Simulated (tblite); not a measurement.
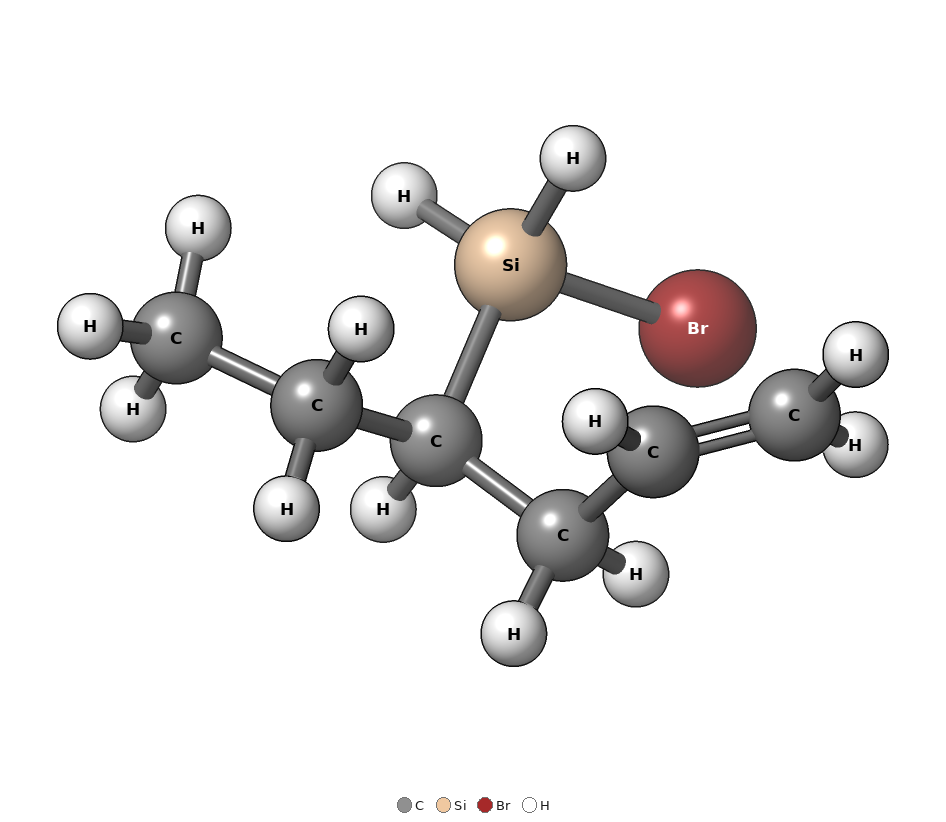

The picture shows a molecular structure as a ball-and-stick model.

The geometry was computed by an optimisation with GFN2-xTB. A GFN2-xTB frequency run at this geometry shows a minimum.

Count the atoms of each element.

Answer. C₆H₁₃BrSi, 21 atoms: 6 carbon, 13 hydrogen, 1 bromine and 1 silicon.

Name functional groups in it.

Answer. Among them: alkene, Si–H bond.

Count the bonded pairs by element.

Answer. 11 C–H, 5 C–C, 2 Si–H, 1 C–Si, 1 Br–Si.

Which point group does it belong to?

Answer. C1.

The GFN2-xTB harmonic vibrations run behind this (21 atoms in its input) took 1.8 s on one thread of Arm Neoverse N1, with a peak memory of 0.18 GiB. The host was shared with other jobs.
